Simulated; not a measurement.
## Single-point calculation, with input and output: SnPb$_{5}$Se$_{6}$

SnPb$_{5}$Se$_{6}$ (12 atoms in the cell), computed with DFT, PBE, plane waves, PAW, no spin polarisation.

The structure was made by a generator, so it may or may not be a known phase. Figures and captions count atoms from 1; the log counts them from 0 in places.

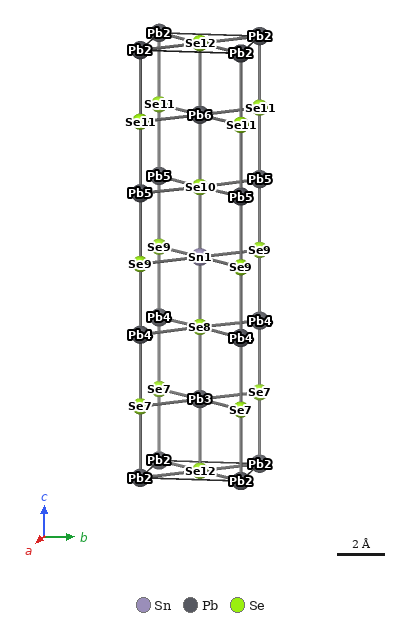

**Figure 1.** The structure as given in the input (ball-and-stick view of the cell of the calculation, seen slightly off an axis; atoms are numbered from 1 in the order of the input). An atom can appear more than once, as a periodic image. Near neighbours in the periodic cell (some may lie outside the picture): Sn has 6 Se at 3.04 to 3.10 Å; Pb has 6 Se at 3.07 to 3.14 Å; Se has 6 Pb at 3.10 to 3.11 Å; Se has 5 Pb at 3.10 to 3.14 Å and 1 Sn at 3.04 Å; Se has 2 Pb at 3.07 Å and 4 Sn at 3.10 Å.

## Input file
```yaml
crystal:
  lattice:
    - [4.3795442956, 0.0, 0.0]
    - [0.0, 4.3795442956, 0.0]
    - [0.0, 0.0, 18.5814218254]
  atoms:
    - { symbol: Sn, position: [0.5, 0.5, 0.5] }
    - { symbol: Pb, position: [0.0, 0.0, 0.0] }
    - { symbol: Pb, position: [0.5, 0.5, 0.1676208335] }
    - { symbol: Pb, position: [0.0, 0.0, 0.3345720153] }
    - { symbol: Pb, position: [0.0, 0.0, 0.6654279847] }
    - { symbol: Pb, position: [0.5, 0.5, 0.8323791665] }
    - { symbol: Se, position: [0.0, 0.0, 0.1671082193] }
    - { symbol: Se, position: [0.5, 0.5, 0.3364360628] }
    - { symbol: Se, position: [0.0, 0.0, 0.5] }
    - { symbol: Se, position: [0.5, 0.5, 0.6635639372] }
    - { symbol: Se, position: [0.0, 0.0, 0.8328917807] }
    - { symbol: Se, position: [0.5, 0.5, 0.0] }
basis:
  ecutwfc: 420
kpoints:
  mp_grid: { grid: [6, 6, 2] }
hamiltonian:
  xc: pbe
scf:
  occupations: { method: gaussian, width: 0.02 }
  mixing: { algorithm: broyden, beta: 0.3, ndim: 8 }
output:
  forces: true
  eigenvalues: true
  stress: true
```

Run on 1 thread of Intel Xeon @ 2.50GHz (Skylake/Cascade Lake), 189 GiB of memory available, shared host.

Command:
```bash
dft run input.yaml --threads 1 --pin off --max-ram 2560MiB --backend cpu --events-out ev --progress --plain --runs-dir out
```

## Output
```
Engine: dft, x86_64-unknown-linux-gnu
Pseudopotentials: kind: paw
Pseudopotential: Sn, paw, valence charge 14, recommended cutoff 420 eV (normal), Sn.paw
Pseudopotential: Pb, paw, valence charge 14, recommended cutoff 420 eV (normal), Pb.paw
Pseudopotential: Se, paw, valence charge 16, recommended cutoff 420 eV (normal), Se.paw
Functional definition: PBE
  parameter kappa = 0.804
  parameter beta = 0.06672455060314922
  exchange = pbe_x(kappa = kappa, mu = beta*pi^2/3)
  correlation = pbe_c(beta = beta)
Crystal: 12 atoms, lattice volume = 356.399 Å³
Basis set: ecut = 420 eV, 7063 PW (Γ), exchange–correlation on 60×60×250 points (8 copies of the dense FFT grid, shifted against one another)
Bands: 108, of which v1, the nominal top of the filled ones, is band 90 counted from 1 (89 counted from 0)
Symmetry: 16 space group operations
Space group: P4/mmm (ITA 123), of the structure as read, at distance tolerance 7.1e-5 Å
k-points: 20 of 72
Non-local potential: Sn, projectors of the file, l = 0: 2, l = 1: 2, l = 2: 2, l = 3: 2
Non-local potential: Pb, projectors of the file, l = 0: 2, l = 1: 2, l = 2: 2, l = 3: 2
Non-local potential: Se, projectors of the file, l = 0: 2, l = 1: 2, l = 2: 3, l = 3: 1
PAW form: soft (Blöchl's): semilocal exchange-correlation on the pseudo side does not see the compensation charge
PAW one-centre angular grid: Sn, 590 points (default); XC on 64 Gauss nodes
PAW one-centre angular grid: Pb, 590 points (default); XC on 64 Gauss nodes
PAW one-centre angular grid: Se, 590 points (default); XC on 64 Gauss nodes
Initial density: superposition of atomic densities (neutral atoms: chi_scale 0, normalization atom), corrected by the library's trained network
Initial wavefunctions: pseudopotential atomic-orbital guess
Functional: x = pbe(κ = 0.804, μ = 0.2195149727645171), c = pbe(β = 0.06672455060314922)
SCF iter   1: F=—  HF=-98377.250017 eV  |F-HF|=—  |Δ(HF+E_count)|=         —  Δρ=5.94e-4  dr2=1.63e-3  ethr=1.77e-3  ⟨swp⟩=6.1  Hψ=7942  notcnv=0  defer=9
preconditioner: auto → Resta (q_TF=auto, 2.435 Å⁻¹)  ε∞=3.1  [insulator: Δε(μ)=0.091 eV  Ē_g=14.715 eV  σ=0.020 eV  W_gap=1.00  n_scr=86 (ndim 8)  ℏωp=21.5 eV  f_vac=0.024  D(μ)=0.02/eV (n_scr^D=0)  ε∞_Penn≈3.1]
SCF iter   2: F=—  HF=-98377.243931 eV  |F-HF|=—  |Δ(HF+E_count)|=   6.09e-3  Δρ=4.92e-4  dr2=7.46e-4  ethr=9.08e-7  ⟨swp⟩=2.5  Hψ=4447  notcnv=0  defer=149  κ⁻¹=1.0e0(r=1)
SCF iter   3: F=—  HF=-98377.244118 eV  |F-HF|=—  |Δ(HF+E_count)|=   1.87e-4  Δρ=3.31e-4  dr2=3.32e-4  ethr=4.15e-7  ⟨swp⟩=1.1  Hψ=1940  notcnv=0  defer=88  κ⁻¹=1.4e-1(r=2)
automatic band count: iteration 3 solves 104 bands in place of 108: the levels show a gap, and the empty bands left out lie too high to hold charge; the band table lists the bands solved (type scf.n_extra_bands for more)
SCF iter   4: F=—  HF=-98377.244314 eV  |F-HF|=—  |Δ(HF+E_count)|=   1.96e-4  Δρ=7.65e-5  dr2=2.05e-5  ethr=1.84e-7  ⟨swp⟩=2.0  Hψ=2523  notcnv=0  defer=88  κ⁻¹=3.1e-3(r=3)
SCF iter   5: F=—  HF=-98377.244181 eV  |F-HF|=—  |Δ(HF+E_count)|=   1.32e-4  Δρ=3.16e-5  dr2=3.74e-6  ethr=1.14e-8  ⟨swp⟩=2.0  Hψ=2347  notcnv=0  defer=88  κ⁻¹=8.4e-4(r=4)
SCF iter   6: F=—  HF=-98377.244185 eV  |F-HF|=—  |Δ(HF+E_count)|=   3.28e-6  Δρ=1.86e-5  dr2=1.06e-6  ethr=2.08e-9  ⟨swp⟩=2.0  Hψ=2386  notcnv=0  defer=88  κ⁻¹=2.5e-4(r=5)
SCF iter   7: F=—  HF=-98377.244187 eV  |F-HF|=—  |Δ(HF+E_count)|=   1.88e-6  Δρ=7.39e-6  dr2=1.52e-7  ethr=5.89e-10  ⟨swp⟩=2.0  Hψ=3185  notcnv=0  defer=88  κ⁻¹=2.6e-5(r=6)
SCF iter   8: F=-98377.244187 eV  HF=-98377.244187 eV  |F-HF|=4.36e-8  |Δ(HF+E_count)|=   2.54e-7  Δρ=2.91e-6  dr2=1.94e-8  ethr=5.56e-11  ⟨swp⟩=8.8  Hψ=9630  notcnv=0
SCF 1 converged in 8 iterations: F = -98377.244187 eV  dr2 = 1.94e-8
  greatest PAW one-centre occupation: 1.000 electrons in one spin orbital (limit 2), on the Se atom at site 8 (counted from 0), in its partial waves of l = 2
```

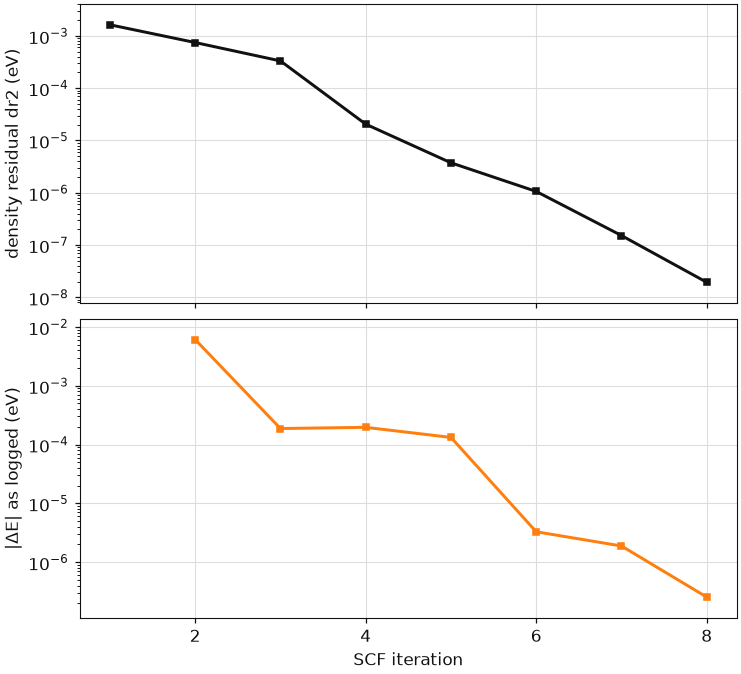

**Figure 2.** Convergence of the self-consistent field: density residual dr2 and size of the energy change against the SCF iteration. The residual falls at every step.

```
SCF converged after 8 iterations
Stability not checked: this state was not tested for a lower state beside it, because the mixer in use, unlike msr1, does not test its closes by its own steps (another_mixer; see scf.mixing.algorithm and scf.lower_state_search)
Free energy (F): -98377.244187 eV
Harris-Foulkes:  -98377.244187 eV  (|F-HF|=4.36e-8)
Internal energy: -98377.244178 eV  (E = F + TS)
E sigma→0 (E₀):  -98377.244182 eV
Entropy (-TS):   -0.000009 eV (-0.001 meV/atom)
Fermi energy:    8.646954 eV
--- Per-component energies (eV) ---
  E_band       = -2699.776639
  E_kinetic    = 2327.274285
  E_local      = -21393.197350  (includes V_loc(G=0)·N_el)
  E_nonlocal   = -1858.279752
  E_hartree    = 10131.277157
  E_xc         = -2113.604004
  E_vxc        = -1348.239520  (∫ρ·V_xc dr)
  E_paw        = -67616.994877  (= ΣΔE_a)
  E_vpaw       = -689.877732  (= ΣTr[D̂ρ^β])
  E_aug_tail   = -0.003325  (compensation charges beyond the density's cutoff)
  E_ewald      = -17853.716311
  E_smearing   = -0.000009  (= −TS)
  E_closure    = 0.000000  (closes the sum)
  Σ components = -98377.244187   (vs F -98377.244187, Δ=0.00e0)
--- Forces (eV/Å), atoms counted from 1 ---
  atom   1  Sn     0.00000000     0.00000000     0.00000000
  atom   2  Pb    -0.00000000     0.00000000     0.00000000
  atom   3  Pb     0.00000000     0.00000000    -0.00440034
  atom   4  Pb     0.00000000     0.00000000     0.00370589
  atom   5  Pb     0.00000000     0.00000000    -0.00370589
  atom   6  Pb     0.00000000     0.00000000     0.00440034
  atom   7  Se     0.00000000     0.00000000    -0.00391807
  atom   8  Se     0.00000000     0.00000000     0.00306273
  atom   9  Se    -0.00000000     0.00000000     0.00000000
  atom  10  Se     0.00000000     0.00000000    -0.00306273
  atom  11  Se     0.00000000     0.00000000     0.00391807
  atom  12  Se     0.00000000    -0.00000000     0.00000000
  max |Σ_I F_I| component: 1.26e-29 eV/Å
--- Stress (GPa, compression-positive) ---
        0.002064       0.000000       0.000000
        0.000000       0.002064       0.000000
        0.000000       0.000000       0.002050
  P = ⅓ Tr σ = 0.0021 GPa (0.021 kbar)
--- Band table (eV; the first three rows and the last of 20) ---
  k-point 0: bands = ["-38.8474", "-38.8463", "-38.8383", "-38.8383", "-38.8376", "-38.7839", "-38.7839", "-38.7807", "-38.7807", "-38.7807", "-38.7807", "-38.7789", "-38.7789", "-38.7769", "-38.7769", "-38.7557", "-38.7557", "-38.7542", "-38.7542", "-38.7536", "-38.7536", "-38.7525", "-38.7525", "-38.7525", "-38.7525", "-38.7460", "-38.7452", "-38.7438", "-38.7438", "-38.7432", "-13.0418", "-13.0409", "-13.0317", "-13.0317", "-13.0306", "-8.5557", "-8.5331", "-8.4988", "-8.4868", "-8.4859", "-8.4802", "-8.4692", "-8.4691", "-8.4683", "-8.4683", "-8.4656", "-8.4646", "-8.4643", "-8.4643", "-8.4641", "-8.4570", "-8.4478", "-8.4477", "-8.4403", "-8.4403", "-8.4384", "-8.4384", "-8.4354", "-8.4262", "-8.4262", "-4.9403", "-4.6999", "-4.6706", "-4.0909", "-4.0454", "-3.6955", "0.8866", "0.9464", "1.1713", "1.3418", "1.7129", "2.6562", "3.6409", "5.3021", "5.3103", "5.3103", "5.4609", "5.5939", "5.5939", "5.6108", "5.6108", "6.2246", "6.2246", "6.2677", "6.2677", "6.6076", "6.6100", "6.6100", "7.5765", "7.6079", "10.2705", "10.4004", "12.0855", "12.0860", "12.1716", "12.4524", "12.5631", "12.6241", "12.6241", "12.8759", "12.8760", "12.8972", "12.9412", "12.9412"]
  k-point 1: bands = ["-38.8474", "-38.8463", "-38.8383", "-38.8383", "-38.8376", "-38.7839", "-38.7839", "-38.7807", "-38.7807", "-38.7807", "-38.7807", "-38.7789", "-38.7789", "-38.7769", "-38.7769", "-38.7557", "-38.7557", "-38.7542", "-38.7542", "-38.7536", "-38.7536", "-38.7525", "-38.7525", "-38.7525", "-38.7525", "-38.7460", "-38.7452", "-38.7438", "-38.7438", "-38.7432", "-13.0417", "-13.0409", "-13.0317", "-13.0317", "-13.0306", "-8.5545", "-8.5359", "-8.4932", "-8.4868", "-8.4859", "-8.4850", "-8.4692", "-8.4691", "-8.4683", "-8.4683", "-8.4656", "-8.4646", "-8.4643", "-8.4643", "-8.4633", "-8.4570", "-8.4478", "-8.4477", "-8.4405", "-8.4405", "-8.4382", "-8.4382", "-8.4354", "-8.4262", "-8.4262", "-4.8865", "-4.8632", "-4.4134", "-4.3802", "-3.8014", "-3.7976", "0.9381", "0.9974", "1.0213", "1.3505", "1.7563", "2.6184", "4.1064", "4.2222", "5.3696", "5.3696", "5.4055", "5.4055", "5.9102", "5.9102", "5.9131", "5.9131", "6.4945", "6.4945", "6.5246", "6.5246", "6.7808", "6.8764", "6.9712", "7.0356", "10.6346", "10.7151", "11.7818", "11.7945", "12.1219", "12.2848", "12.6369", "12.6369", "12.8953", "12.8953", "12.9200", "13.0018", "13.0018", "13.0269"]
  k-point 2: bands = ["-38.8474", "-38.8463", "-38.8383", "-38.8383", "-38.8376", "-38.7839", "-38.7838", "-38.7807", "-38.7807", "-38.7807", "-38.7807", "-38.7789", "-38.7789", "-38.7769", "-38.7769", "-38.7557", "-38.7557", "-38.7542", "-38.7542", "-38.7536", "-38.7536", "-38.7525", "-38.7525", "-38.7525", "-38.7525", "-38.7460", "-38.7452", "-38.7438", "-38.7438", "-38.7432", "-13.0412", "-13.0386", "-13.0324", "-13.0319", "-13.0316", "-8.5437", "-8.5235", "-8.4932", "-8.4809", "-8.4809", "-8.4773", "-8.4715", "-8.4712", "-8.4694", "-8.4682", "-8.4670", "-8.4658", "-8.4627", "-8.4624", "-8.4623", "-8.4522", "-8.4514", "-8.4502", "-8.4425", "-8.4419", "-8.4415", "-8.4390", "-8.4360", "-8.4300", "-8.4267", "-4.8123", "-4.5874", "-4.5624", "-4.0317", "-3.9949", "-3.6883", "0.5604", "0.6258", "0.8363", "0.9831", "1.3433", "2.2499", "3.8152", "5.3400", "5.3758", "5.5262", "5.7066", "5.8006", "5.8240", "6.0783", "6.1702", "6.4032", "6.4111", "6.4449", "6.5150", "6.5500", "6.7630", "7.0148", "7.5616", "7.6462", "10.1483", "10.2330", "11.4281", "11.5251", "11.6139", "11.7250", "11.7473", "11.7596", "12.0166", "12.0201", "12.1826", "12.3923", "12.4284", "12.4694"]
  k-point 19: bands = ["-38.8475", "-38.8462", "-38.8384", "-38.8384", "-38.8376", "-38.7838", "-38.7838", "-38.7807", "-38.7807", "-38.7807", "-38.7807", "-38.7790", "-38.7790", "-38.7768", "-38.7768", "-38.7557", "-38.7557", "-38.7542", "-38.7542", "-38.7535", "-38.7535", "-38.7525", "-38.7525", "-38.7525", "-38.7525", "-38.7459", "-38.7453", "-38.7438", "-38.7438", "-38.7431", "-13.0452", "-13.0339", "-13.0339", "-13.0335", "-13.0266", "-8.5650", "-8.5540", "-8.5517", "-8.5413", "-8.5273", "-8.4816", "-8.4816", "-8.4750", "-8.4750", "-8.4653", "-8.4605", "-8.4547", "-8.4536", "-8.4479", "-8.4479", "-8.4430", "-8.4430", "-8.4391", "-8.4386", "-8.4386", "-8.4289", "-8.4289", "-8.4235", "-8.4235", "-8.4116", "-3.7922", "-3.6789", "-3.6664", "-3.6595", "-3.6444", "-3.6344", "0.4525", "0.5568", "0.8377", "0.8498", "0.8619", "2.1921", "3.7141", "3.7141", "3.7428", "3.7428", "4.3570", "4.3570", "4.3614", "4.3614", "5.1442", "5.1442", "5.1847", "5.1847", "5.6838", "5.7471", "5.7752", "5.8560", "7.6031", "7.6641", "10.1552", "10.2544", "12.2778", "12.2778", "12.3202", "12.3202", "12.7847", "12.8284", "12.8828", "12.9533", "13.2028", "13.2028", "13.2425", "13.2425"]
```

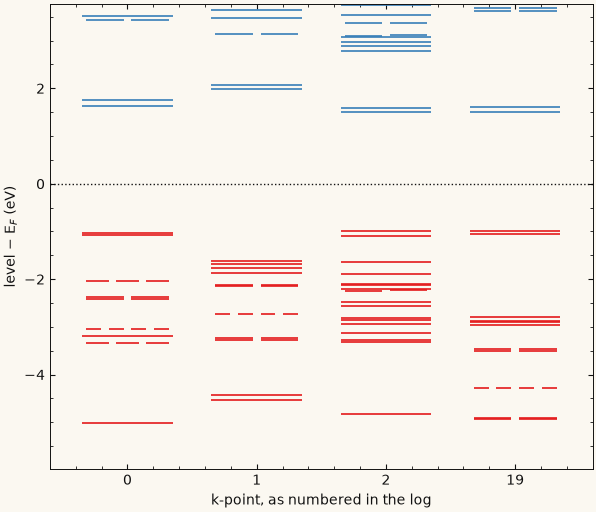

**Figure 3.** Kohn–Sham levels near the Fermi level (dotted) at the few k-points that the log prints; levels within 0.02 eV of each other stand side by side. Among these points the highest filled and lowest empty levels are 2.48 eV apart; the gap on the full mesh, 0.08 eV, has an edge at a point that isn't printed.

## Key numbers

| quantity | value |
| --- | --- |
| outcome | converged |
| space group (tolerance 0.01 Å) | P4/mmm (123) |
| electrons treated | 180 |
| free energy | −98377.2442 eV |
| Fermi energy | 8.647 eV |
| gap on the k-point mesh | 0.08 eV |
| pressure | 0.00 GPa |
| largest force (length of the vector) | 0.004 eV/Å |
| wall time | 73 s |
| peak memory | 0.94 GiB |

## Remarks

Settings chosen away from the usual ones: scf.mixing.algorithm set to broyden; scf.mixing.beta set to 0.3; scf.mixing.ndim set to 8. Spin–orbit coupling is left out, which matters for Pb.
